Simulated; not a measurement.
# Work function of O/Co(0001)

A slab of O/Co(0001) between vacuum on both sides (PBE, 6 × 6 k-points in the plane). The curve is the electrostatic potential energy of an electron, averaged over planes parallel to the surface; zero is the Fermi level.

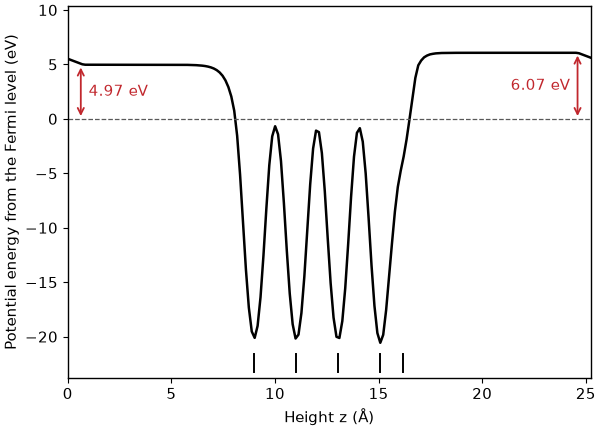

Away from the slab the potential is flat, and its height above the Fermi level is the work function: 6.07 eV on the upper face and 4.97 eV on the lower one. The difference of 1.10 eV is the step that the slab's dipole makes between its two sides. The kink at the cell's edge is the counter-step of the dipole correction. The ticks at the foot mark the five atomic layers, the adsorbate among them, 7.2 Å from the first to the last. There is one O atom to 10.9 Å² of surface. O sits on the upper face alone, in fcc hollows; whether it would rather sit elsewhere isn't told here. The lower face is bare. Near the atoms the curve depends on how their cores are smoothed; only its flat parts count here. With so few layers the work function can still change by about a tenth of an eV as the slab grows.

Unless a measurement is named, the values are calculated.

Measured cost: 27 min on 4 threads of Arm Neoverse N1, shared host (relaxation of atoms and DOS, PBE, spin-polarised, Co8O, 18 atoms, k-mesh 6×6×1, cutoff 420 eV).
